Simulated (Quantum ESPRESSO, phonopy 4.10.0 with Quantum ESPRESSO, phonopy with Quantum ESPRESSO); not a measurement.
# WS2, 1 layer: zone-centre modes from displaced atoms

Is this structure of WS2, 1 layer stable at the zone centre?

Program: Quantum ESPRESSO 7.5. Level of theory: DFT PBEsol+D3, plane waves, GBRV ultrasoft pseudopotentials (first level). Results are calculated unless marked as measured.

## (1) Starting point

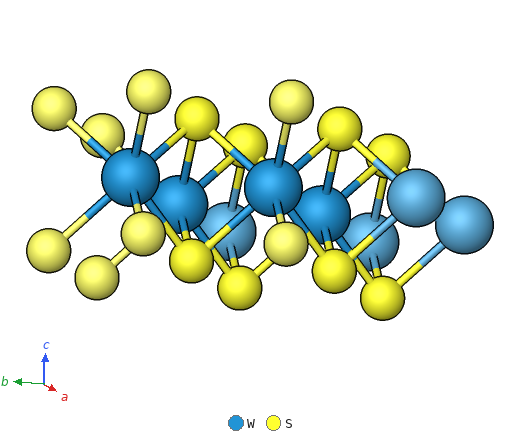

The cell as given, from a free direction (tungsten blue, sulfur yellow). 2×2×1 cells are drawn. Some periodic images of atoms are drawn too.

The cell holds 3 atoms: 1 W and 2 S. Its edges and angles: a = 3.155 Å, b = 3.155 Å, c = 18.140 Å, α = 90.0°, β = 90.0°, γ = 120.0°. Vacuum lies along c.

As a file:

```xyz
3
Lattice="1.5775 -2.7323 0.0000 1.5775 2.7323 0.0000 0.0000 0.0000 18.1400" Properties=species:S:1:pos:R:3
W     1.5775    0.9108    9.0700
S     1.5775   -0.9108   10.6400
S     1.5775   -0.9108    7.5000
```

## (2) The level's own cell, Quantum ESPRESSO PBEsol+D3

A level has its own equilibrium cell, which is sought here; levels that aren't relaxed below take the first one's cell. Plane waves with GBRV ultrasoft potentials: the basis doesn't move with the atoms and converges with the cutoff.

File relax.py:

```python
import os
import numpy as np
from ase.io import read, write
from ase.calculators.espresso import Espresso, EspressoProfile
from ase.constraints import FixSymmetry
from ase.optimize import BFGS
from ase.filters import FrechetCellFilter

def calculator(label):
    return Espresso(profile=EspressoProfile(command='mpirun -n 4 pw.x -nk 4', pseudo_dir=os.path.abspath('pseudo')), directory=label,
                    pseudopotentials={'W': 'W.upf', 'S': 'S.upf'}, kpts=(9, 9, 1),
                    input_data=dict(ecutwfc=54.0, ecutrho=324.0, occupations='smearing', smearing='gaussian', degauss=0.002, conv_thr=1e-10,
                                    mixing_beta=0.7, electron_maxstep=200, tprnfor=True, tstress=True, vdw_corr='dft-d3', dftd3_version=3))

atoms = read('POSCAR')
atoms.set_constraint(FixSymmetry(atoms, symprec=1e-3))
atoms.calc = calculator('relax')
opt = BFGS(FrechetCellFilter(atoms, mask=[1, 1, 0, 0, 0, 1]), trajectory='relax.traj')
if not opt.run(fmax=0.002, steps=80):
    raise RuntimeError('relaxation not converged')
print('cell', atoms.cell.cellpar().round(4), 'volume per atom', round(atoms.get_volume() / len(atoms), 4))
```

File POSCAR:

```
W  S 
 1.0000000000000000
     1.5774999999999999   -2.7323101489399035    0.0000000000000000
     1.5774999999999999    2.7323101489399035    0.0000000000000000
     0.0000000000000000    0.0000000000000000   18.1400000000000006
 W   S  
   1   2
Direct
  0.3333333333333333  0.6666666666666666  0.5000000000000000
  0.6666666666666666  0.3333333333333334  0.5865490628445424
  0.6666666666666666  0.3333333333333334  0.4134509371554576
```

Command:

```
> python relax.py
```

The log of the run:

```text
[clock times left out]
Step          Energy          fmax
BFGS:    0    -2820.323710        0.233121
BFGS:    1    -2820.325379        0.173820
BFGS:    2    -2820.327036        0.066639
BFGS:    3    -2820.327172        0.061370
BFGS:    4    -2820.327510        0.006381
BFGS:    5    -2820.327513        0.000757
cell [  3.137   3.137  18.14   90.     90.    120.   ] volume per atom 51.5308
```

Wall time 2.5 min (4 MPI ranks of Arm Neoverse V1, shared host); 9.8 min of CPU time.

The steps of the relaxation:

```
step  energy less that of the first step (eV)  largest force (eV/Å)  volume (Å³)
   1                                   0.0000                0.1243       156.37
   2                                  -0.0017                0.0627       156.03
   3                                  -0.0033                0.0666       155.15
   4                                  -0.0035                0.0614       155.04
   5                                  -0.0038                0.0064       154.58
   6                                  -0.0038                0.0007       154.59
```

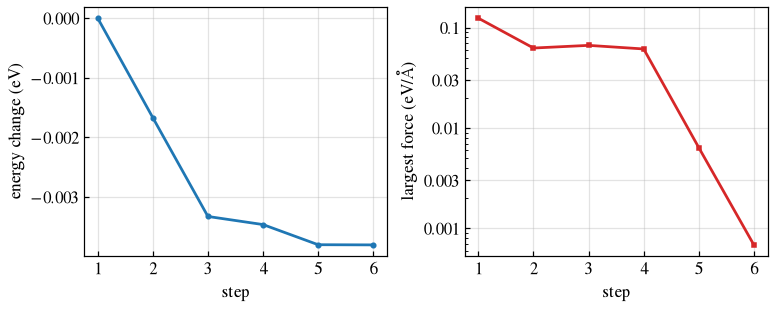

Energy and largest force along the relaxation.

```
cell as run  before  after  change
      a (Å)   3.155  3.137  -0.6 %
      b (Å)   3.155  3.137  -0.6 %
```

The relaxed structure:

```cif
data_structure
_symmetry_space_group_name_H-M 'P 1'
_symmetry_Int_Tables_number 1
_cell_length_a 3.1370
_cell_length_b 3.1370
_cell_length_c 18.1400
_cell_angle_alpha 90.000
_cell_angle_beta 90.000
_cell_angle_gamma 120.000
_cell_volume 154.59
loop_
_atom_site_label
_atom_site_type_symbol
_atom_site_fract_x
_atom_site_fract_y
_atom_site_fract_z
_atom_site_occupancy
W1 W 0.33333 0.66667 0.50000 1
S2 S 0.66667 0.33333 0.58657 1
S3 S 0.66667 0.33333 0.41343 1
```

Worked out from the results:

```yaml
area_per_atom: 2.841 Å²
```

The cutoff is raised for this step, since the stress converges more slowly than the forces and a low one would shrink the cell.

## (3) Displaced cells, Quantum ESPRESSO PBEsol+D3 (own cell)

At the zone centre all cells move alike, so single atoms of the unit cell are moved, by 0.02 Å along the few directions that symmetry leaves unlike. In this tall cell the chosen directions point almost along c, so the in-plane shifts are only some thousandths of an Å and the in-plane and shear modes carry more noise.

File forces.py:

```python
import os
import numpy as np
from ase.io import read, write
from ase.calculators.espresso import Espresso, EspressoProfile
from glob import glob

def calculator(label):
    return Espresso(profile=EspressoProfile(command='mpirun -n 4 pw.x -nk 4', pseudo_dir=os.path.abspath('pseudo')), directory=label,
                    pseudopotentials={'W': 'W.upf', 'S': 'S.upf'}, kpts=(9, 9, 1),
                    input_data=dict(ecutwfc=40.0, ecutrho=240.0, occupations='smearing', smearing='gaussian', degauss=0.002, conv_thr=1e-10,
                                    mixing_beta=0.7, electron_maxstep=200, tprnfor=True, tstress=False, vdw_corr='dft-d3', dftd3_version=3))

forces = []
for name in sorted(glob('POSCAR-*')):
    atoms = read(name, format='vasp')
    atoms.calc = calculator(name.replace('POSCAR', 'disp'))
    forces.append(atoms.get_forces())
    print(name, 'energy', round(atoms.get_potential_energy(), 6), 'eV  largest force', round(float(abs(forces[-1]).max()), 5), 'eV/A', flush=True)
np.save('forces.npy', np.array(forces))
```

File POSCAR:

```
W  S 
 1.0000000000000000
     1.5684842215729753   -2.7166943626345126    0.0000000000000000
     1.5684842215729753    2.7166943626345126    0.0000000000000000
     0.0000000000000000    0.0000000000000000   18.1400000000000006
 W   S  
   1   2
Direct
  0.3333333333333333  0.6666666666666666  0.5000000000000000
  0.6666666666666667  0.3333333333333333  0.5865736000000000
  0.6666666666666667  0.3333333333333333  0.4134264000000000
```

File displace.py:

```python
import phonopy
from phonopy.interface.calculator import read_crystal_structure, write_supercells_with_displacements

cell, info = read_crystal_structure('POSCAR', interface_mode='vasp')
ph = phonopy.Phonopy(cell, supercell_matrix=[1, 1, 1], primitive_matrix='P')
ph.generate_displacements(distance=0.02)
write_supercells_with_displacements('vasp', ph.supercell, ph.supercells_with_displacements)
ph.save('phonopy_disp.yaml')
print(len(ph.supercells_with_displacements), 'displaced supercells of', len(ph.supercell), 'atoms')
```

Command:

```
> python displace.py
> python forces.py
```

The log of the run:

```text
POSCAR-001 energy -2820.244399 eV  largest force 0.6681 eV/A
POSCAR-002 energy -2820.247545 eV  largest force 0.35697 eV/A
POSCAR-003 energy -2820.247302 eV  largest force 0.38002 eV/A
```

The job ended after 88 s (4 MPI ranks; 5.8 min of CPU time).

The largest force components lie between 0.36 and 0.67 eV/Å. The forces are taken at 40 Ry, well under the cutoff of the relaxation, so they carry a larger basis error.

## (4) Force constants by phonopy, Quantum ESPRESSO PBEsol+D3 (own cell)

Forces over shifts give the constants, symmetry fills in the rest, and the drift of the forces is removed so that the acoustic modes vanish at Γ.

File phonons.py:

```python
import numpy as np
import phonopy

ph = phonopy.load('phonopy_disp.yaml', produce_fc=False, is_nac=False)
f = np.load('forces.npy')
ph.forces = f - f.mean(axis=1, keepdims=True)
ph.produce_force_constants()
ph.symmetrize_force_constants()
ph.run_qpoints([[0, 0, 0]])
print('THz', np.round(ph.qpoints.frequencies[0], 3))
ph.set_irreps([0, 0, 0], degeneracy_tolerance=0.05)
ph.show_irreps()
```

Command:

```
> python phonons.py
```

The log of the run:

```text
THz [ 0.     0.     0.     8.884  8.884 10.721 10.721 12.487 13.199]

-------------------------------
  Irreducible representations
-------------------------------
q-point: [0. 0. 0.]
Point group: -6m2
Point group at q-point: -6m2

Original rotation matrices:

     1         2         3         4         5         6
 --------  --------  --------  --------  --------  --------
  1  0  0  -1  1  0   0 -1  0   1  0  0  -1  1  0   0 -1  0
  0  1  0  -1  0  0   1 -1  0   0  1  0  -1  0  0   1 -1  0
  0  0  1   0  0 -1   0  0  1   0  0 -1   0  0  1   0  0 -1

     7         8         9        10        11        12
 --------  --------  --------  --------  --------  --------
  0 -1  0   1  0  0  -1  1  0   0 -1  0   1  0  0  -1  1  0
 -1  0  0   1 -1  0   0  1  0  -1  0  0   1 -1  0   0  1  0
  0  0 -1   0  0  1   0  0 -1   0  0  1   0  0 -1   0  0  1

Transformation matrix:

 1.000  0.000  0.000
 0.000  1.000  0.000
 0.000  0.000  1.000

Rotation matrices after transformation matrix:

     E        S3        C3        sgh       C3        S3
 --------  --------  --------  --------  --------  --------
  1  0  0  -1  1  0   0 -1  0   1  0  0  -1  1  0   0 -1  0
  0  1  0  -1  0  0   1 -1  0   0  1  0  -1  0  0   1 -1  0
  0  0  1   0  0 -1   0  0  1   0  0 -1   0  0  1   0  0 -1

    C'2       sgv       C'2       sgv       C'2       sgv
 --------  --------  --------  --------  --------  --------
  0 -1  0   1  0  0  -1  1  0   0 -1  0   1  0  0  -1  1  0
 -1  0  0   1 -1  0   0  1  0  -1  0  0   1 -1  0   0  1  0
  0  0 -1   0  0  1   0  0 -1   0  0  1   0  0 -1   0  0  1

Character table:

  1 (  -0.000): Not found. Try adjusting tolerance value in IRREPS.
    ( 3,   0.0) ( 2, 180.0) ( 0,   0.0) ( 1,   0.0) ( 0,   0.0) ( 2, 180.0)
    ( 1, 180.0) ( 1,   0.0) ( 1, 180.0) ( 1,   0.0) ( 1, 180.0) ( 1,   0.0)

  4 (   8.884): E''
    ( 2,   0.0) ( 1,   0.0) ( 1, 180.0) ( 2, 180.0) ( 1, 180.0) ( 1,   0.0)
    ( 0,   0.0) ( 0,   0.0) ( 0,   0.0) ( 0,   0.0) ( 0,   0.0) ( 0,   0.0)

  6 (  10.721): E'
    ( 2,   0.0) ( 1, 180.0) ( 1, 180.0) ( 2,   0.0) ( 1, 180.0) ( 1, 180.0)
    ( 0,   0.0) ( 0,   0.0) ( 0,   0.0) ( 0,   0.0) ( 0,   0.0) ( 0,   0.0)

  8 (  12.487): A1'
    ( 1,   0.0) ( 1,   0.0) ( 1,   0.0) ( 1,   0.0) ( 1,   0.0) ( 1,   0.0)
    ( 1,   0.0) ( 1,   0.0) ( 1,   0.0) ( 1,   0.0) ( 1,   0.0) ( 1,   0.0)

  9 (  13.199): A2''
    ( 1,   0.0) ( 1, 180.0) ( 1,   0.0) ( 1, 180.0) ( 1,   0.0) ( 1, 180.0)
    ( 1, 180.0) ( 1,   0.0) ( 1, 180.0) ( 1,   0.0) ( 1, 180.0) ( 1,   0.0)
```

Numbers from this step:

```
highest optical zone-centre mode (no LO-TO term) : 440.3 cm⁻¹
lowest optical zone-centre mode                  : 296.3 cm⁻¹
```

No LO-TO term; unit eigenvectors of the mass-weighted matrix. The modes at Γ (shares of kinetic energy by element, %):

```
mode  frequency (cm⁻¹)  W %  S %
   1               0.0   74   26
   2               0.0   74   26
   3               0.0   74   26
   4             296.3    0  100
   5             296.3    0  100
   6             357.6   26   74
   7             357.6   26   74
   8             416.5    0  100
   9             440.3   26   74
```

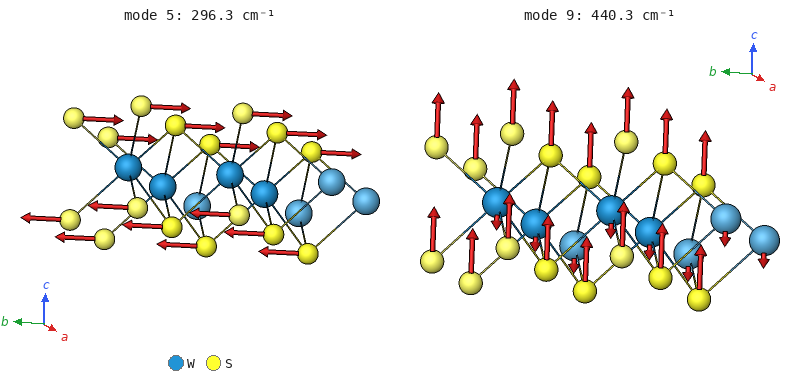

Displacement patterns of modes 5 and 9 at Γ; arrows are exaggerated. 2×2×1 cells are drawn. Some periodic images of atoms are drawn too.

The lowest optical mode at Γ lies at 296 cm⁻¹.

## (5) The level's own cell, Quantum ESPRESSO LDA

A level has its own equilibrium cell, which is sought here; levels that aren't relaxed below take the first one's cell. Plane waves with JTH PAW potentials: the basis doesn't move with the atoms and converges with the cutoff.

The potential files change with the level, under the same file names as before.

This step: DFT LDA, scalar-relativistic, plane waves, JTH PAW pseudopotentials (Quantum ESPRESSO 7.5).

Changes to relax.py since step 2:

```diff
@@ -11,4 +11,4 @@
                     pseudopotentials={'W': 'W.upf', 'S': 'S.upf'}, kpts=(9, 9, 1),
-                    input_data=dict(ecutwfc=54.0, ecutrho=324.0, occupations='smearing', smearing='gaussian', degauss=0.002, conv_thr=1e-10,
-                                    mixing_beta=0.7, electron_maxstep=200, tprnfor=True, tstress=True, vdw_corr='dft-d3', dftd3_version=3))
+                    input_data=dict(ecutwfc=54.0, ecutrho=270.0, occupations='smearing', smearing='gaussian', degauss=0.002, conv_thr=1e-10,
+                                    mixing_beta=0.7, electron_maxstep=200, tprnfor=True, tstress=True))
```

POSCAR is that of step 3.

Command:

```
> python relax.py
```

The log of the run:

```text
[clock times left out]
Step          Energy          fmax
BFGS:    0   -11827.857202        0.295951
BFGS:    1   -11827.860499        0.184540
BFGS:    2   -11827.862672        0.013343
BFGS:    3   -11827.862679        0.010720
BFGS:    4   -11827.862692        0.006673
BFGS:    5   -11827.862694        0.001973
cell [  3.126   3.126  18.14   90.     90.    120.   ] volume per atom 51.1705
```

It took 75 s on 4 MPI ranks; 4.9 min of CPU time.

The steps of the relaxation:

```
step  energy less that of the first step (eV)  largest force (eV/Å)  volume (Å³)
   1                                   0.0000                0.2960       154.59
   2                                  -0.0033                0.1845       154.25
   3                                  -0.0055                0.0133       153.64
   4                                  -0.0055                0.0088       153.63
   5                                  -0.0055                0.0022       153.55
   6                                  -0.0055                0.0020       153.51
```

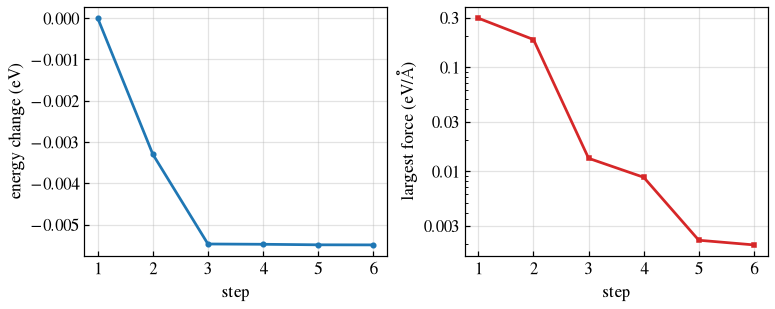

Energy and largest force along the relaxation.

```
cell as run  before  after  change
      a (Å)   3.137  3.126  -0.4 %
      b (Å)   3.137  3.126  -0.4 %
```

The atoms that moved most (Å, along periodic axes as changes of fractional coordinates times the final cell, across vacuum about the mean position):

```
atom     dx     dy      dz  length
  S2  0.000  0.000  -0.010   0.010
  S3  0.000  0.000   0.010   0.010
```

Final coordinates:

```
W S
1.0
     1.56299   -2.70718    0.00000
     1.56299    2.70718    0.00000
     0.00000    0.00000   18.14000
W S
1 2
Direct
  0.33333 0.66667 0.50000
  0.66667 0.33333 0.58601
  0.66667 0.33333 0.41399
```

Worked out from the results:

| Property | Result |
| --- | --- |
| area per atom | 2.821 Å² |

The cutoff is raised for this step, since the stress converges more slowly than the forces and a low one would shrink the cell.

## (6) Forces on displaced atoms, Quantum ESPRESSO LDA (own cell)

In this tall cell the chosen directions point almost along c, so the in-plane shifts are only some thousandths of an Å and the in-plane and shear modes carry more noise.

Changes to forces.py since step 3:

```diff
@@ -9,4 +9,4 @@
                     pseudopotentials={'W': 'W.upf', 'S': 'S.upf'}, kpts=(9, 9, 1),
-                    input_data=dict(ecutwfc=40.0, ecutrho=240.0, occupations='smearing', smearing='gaussian', degauss=0.002, conv_thr=1e-10,
-                                    mixing_beta=0.7, electron_maxstep=200, tprnfor=True, tstress=False, vdw_corr='dft-d3', dftd3_version=3))
+                    input_data=dict(ecutwfc=40.0, ecutrho=200.0, occupations='smearing', smearing='gaussian', degauss=0.002, conv_thr=1e-10,
+                                    mixing_beta=0.7, electron_maxstep=200, tprnfor=True, tstress=False))
```

File POSCAR:

```
W  S 
 1.0000000000000000
     1.5629912874749263   -2.7071803216940653    0.0000000000000000
     1.5629912874749259    2.7071803216940649    0.0000000000000000
     0.0000000000000000    0.0000000000000000   18.1400000000000006
 W   S  
   1   2
Direct
  0.3333333333333333  0.6666666666666666  0.5000000000000000
  0.6666666666666666  0.3333333333333333  0.5860085000000000
  0.6666666666666666  0.3333333333333333  0.4139915000000000
```

displace.py is that of step 3.

Command:

```
> python displace.py
> python forces.py
```

The log of the run:

```text
POSCAR-001 energy -11827.830071 eV  largest force 0.6764 eV/A
POSCAR-002 energy -11827.833244 eV  largest force 0.36311 eV/A
POSCAR-003 energy -11827.83297 eV  largest force 0.38766 eV/A
```

The job ended after 62 s (4 MPI ranks).

The largest force components lie between 0.36 and 0.68 eV/Å. The forces are taken at 40 Ry, well under the cutoff of the relaxation, so they carry a larger basis error.

(Continued in part 2 of 2.)

[Host names and launcher messages were left out of these logs when they were recorded.]

[Logs are printed without paths, hosts, clocks, repeated set-up lines and the standing remarks that a program may print on its own settings, such as how far it seeks lower states.]

[Hosts, paths, dates, database ids (printed as entryN), source tags and the programs' standing remarks are cut or masked in the printed files.]
